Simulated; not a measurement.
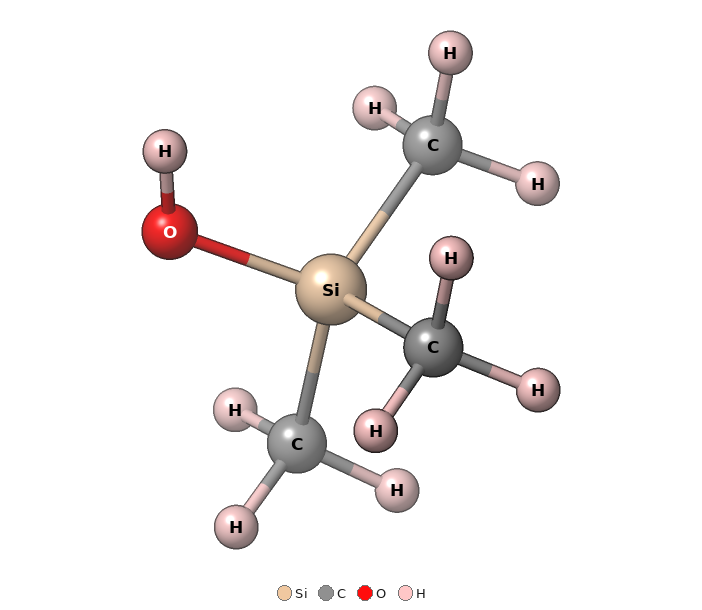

Depth is shown by fading: the farther an atom, the more it takes the colour of the background. Computed geometry: PBE0-D4/def2-TZVP optimisation.

Which symmetry elements does this geometry have?

Answer. It has 1 mirror plane, so the point group is Cs. The group has 2 operations. The geometry is achiral, and symmetry allows a dipole moment.

Run time: the PBE0-D4/def2-TZVP relaxation behind this (15 atoms in its input) took 7 s on one NVIDIA H100 GPU, with 11 threads of AMD EPYC 7R13. The host was shared, and the program was a development build.
